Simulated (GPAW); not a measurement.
# What passes: Si chain with a Sn atom on top of one atom

The transmission of a Si chain with a Sn atom on top of one atom, at zero bias (PBE in GPAW, DZP basis). The grey steps count the channels that the perfect lead has open at each energy, the most that could pass. The atoms stand where they were built, without relaxation. Spin–orbit coupling is left out. Both spins are treated alike.

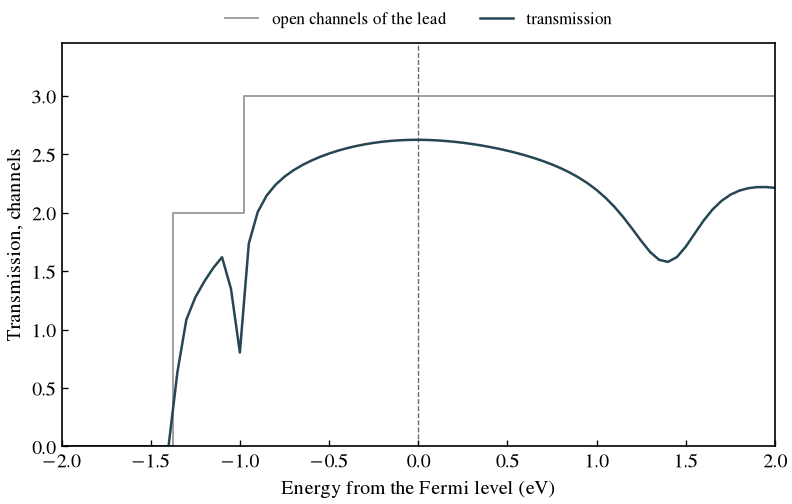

At the Fermi level the lead offers three channels for each spin, of which 2.62 get through. That makes a conductance of 2.62 G₀ (G₀ = 2e²/h). The leads are straight, evenly spaced chains, which a free chain of such atoms needn't be.

Unless a measurement is named, the values are calculated.

Run time: 56 s on 1 thread of Arm Neoverse N1, shared host (GPAW, transmission, PBE, LCAO, Si11Sn, 12 atoms, k-mesh 1×1×3, basis dzp, transverse mesh 1×1).
